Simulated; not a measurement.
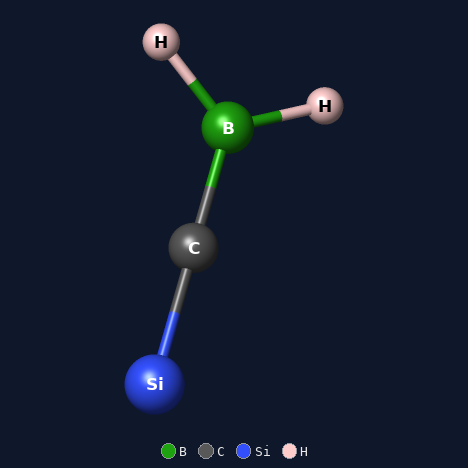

Charge −1, singlet. The computed structure is the end point of a PBE0-D4/def2-TZVPD optimisation. No frequency run is at hand to confirm it as a minimum. Level of theory: RKS PBE0-D4/def2-TZVPPD.

Predict the main results.

The species is CH₂BSi⁻.
- HOMO energy (Kohn–Sham orbital): −0.57 eV

Cost: the PBE0-D4/def2-TZVPPD run behind this (5 atoms in its input) took 1.8 s of wall time on 2 threads of Arm Neoverse V1. The host was shared with other jobs. The program was a development build.
